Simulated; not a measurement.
Run report: CuSe, single-point calculation

The run: single-point calculation of CuSe (P6₃/mmc, 4 atoms in the cell). Method and program: DFT, PBE, plane waves, PAW.

The structure was made by a generator, so it may or may not be a known phase. The run did not end well.

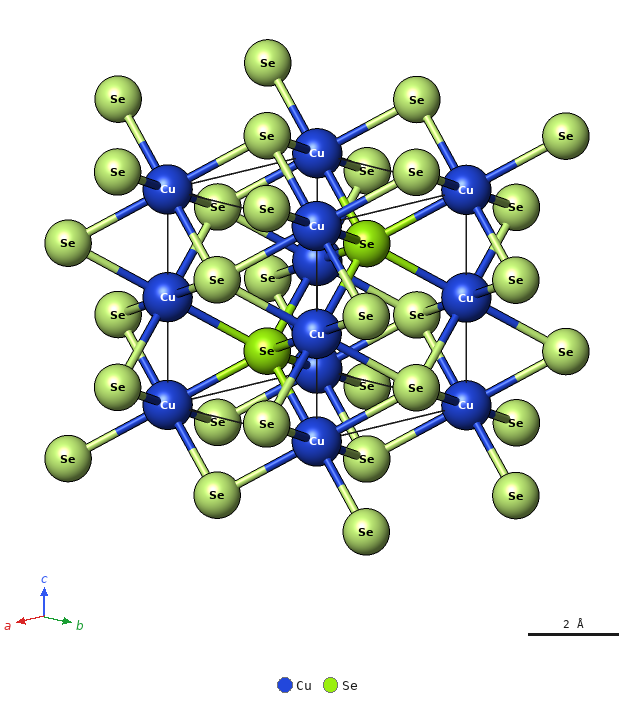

**Figure 1.** The input geometry (ball-and-stick view of the cell of the calculation, seen at an oblique angle; neighbours outside the cell are drawn fainter).

**Input**
```yaml
crystal:
  lattice:
    - [3.8670036139, 0.0, 0.0]
    - [-1.933501807, 3.3489233662, 0.0]
    - [0.0, 0.0, 5.3289039834]
  atoms:
    - { symbol: Cu, position: [0.0, 0.0, 0.0] }
    - { symbol: Cu, position: [0.0, 0.0, 0.5] }
    - { symbol: Se, position: [0.3333333333, 0.6666666667, 0.75] }
    - { symbol: Se, position: [0.6666666667, 0.3333333333, 0.25] }
  symmetry: { detect: false }
basis:
  ecutwfc: 420
kpoints:
  mp_grid: { grid: [12, 12, 10] }
hamiltonian:
  xc: pbe
scf:
  occupations: { method: fermi_dirac, width: 0.15 }
output:
  forces: true
  eigenvalues: true
  stress: true
```

Machine: 1 thread of Arm Neoverse V1, 24 GiB of memory available, shared host.

Launch command:
```bash
dft run input.yaml --threads 1 --pin off --max-ram 3072MiB --backend cpu --events-out ev --progress --plain --runs-dir out
```

**What the program printed**
```
band count auto-derived: 43 (N_el = 70.0; filled up to band 35; 42 by the electrons, moments and atoms)
Engine: dft, aarch64-unknown-linux-gnu
Pseudopotentials: kind: paw
Pseudopotential: Cu, paw, valence charge 19, recommended cutoff 420 eV (normal), Cu.paw
Pseudopotential: Se, paw, valence charge 16, recommended cutoff 420 eV (normal), Se.paw
Functional definition: PBE
  parameter kappa = 0.804
  parameter beta = 0.06672455060314922
  exchange = pbe_x(kappa = kappa, mu = beta*pi^2/3)
  correlation = pbe_c(beta = beta)
Crystal: 4 atoms, lattice volume = 69.011 Å³
Basis set: ecut = 420 eV, 1325 PW (Γ), exchange–correlation on 54×54×72 points (8 copies of the dense FFT grid, shifted against one another)
Bands: 43, of which v1, the nominal top of the filled ones, is band 35 counted from 1 (34 counted from 0)
Symmetry: 1 space group operations
k-points: 724 of 1440 (time reversal used)
Non-local potential: Cu, projectors of the file, l = 0: 3, l = 1: 2, l = 2: 3, l = 3: 1
Non-local potential: Se, projectors of the file, l = 0: 2, l = 1: 2, l = 2: 3, l = 3: 1
PAW form: soft (Blöchl's): semilocal exchange-correlation on the pseudo side does not see the compensation charge
PAW one-centre angular grid: Cu, 590 points (default); XC on 64 Gauss nodes
PAW one-centre angular grid: Se, 590 points (default); XC on 64 Gauss nodes
Initial density: superposition of atomic densities (neutral atoms: chi_scale 0, normalization atom), corrected by the library's trained network
Initial wavefunctions: pseudopotential atomic-orbital guess
Functional: x = pbe(κ = 0.804, μ = 0.2195149727645171), c = pbe(β = 0.06672455060314922)
SCF iter   1: F=—  HF=-24188.818498 eV  |F-HF|=—  |Δ(HF+E_count)|=         —  Δρ=2.16e-3  dr2=2.11e-3  ethr=1.77e-3  ⟨swp⟩=5.3  Hψ=102699  notcnv=0  defer=88
preconditioner: auto → LDOS  [metal: Δε(μ)=0.026 eV  Ē_g=9.984 eV  σ=0.150 eV  W_gap=0.04  n_scr=22 (ndim 8)  ℏωp=26.1 eV  f_vac=0.035  D(μ)=2.54/eV (n_scr^D=22)  β→1.0]
SCF iter   2: F=—  HF=-24188.818377 eV  |F-HF|=—  |Δ(HF+E_count)|=   1.21e-4  Δρ=1.10e-3  dr2=5.47e-4  ethr=3.02e-6  ⟨swp⟩=2.1  Hψ=57452  notcnv=0  defer=88
SCF iter   3: F=—  HF=-24188.818290 eV  |F-HF|=—  |Δ(HF+E_count)|=   8.67e-5  Δρ=9.19e-4  dr2=3.04e-4  ethr=7.82e-7  ⟨swp⟩=2.0  Hψ=55371  notcnv=0  defer=88
SCF iter   4: F=—  HF=-24188.818223 eV  |F-HF|=—  |Δ(HF+E_count)|=   6.75e-5  Δρ=2.45e-4  dr2=2.48e-5  ethr=4.35e-7  ⟨swp⟩=2.0  Hψ=38390  notcnv=0  defer=88
```

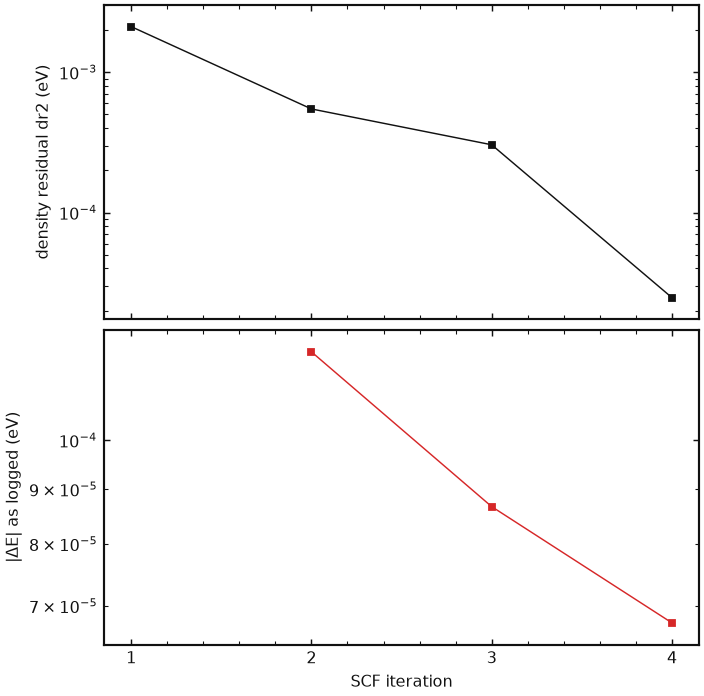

**Figure 2.** Convergence of the self-consistent field: density residual dr2 and size of the energy change against the SCF iteration. The run ended after 4 iterations.

```
Error: SIGTERM received: cancelled by the caller after 4 completed SCF iterations
```

**Outcome**

| quantity | value |
| --- | --- |
| outcome | stopped at the time limit |
| space group (tolerance 0.01 Å) | P6₃/mmc (194) |
| wall time | 89 s |
| peak memory | 1.5 GiB |

**Diagnosis**

Settings chosen away from the usual ones: crystal.symmetry set to {"detect": false}. The run was cut off by its time limit, so the output is incomplete.
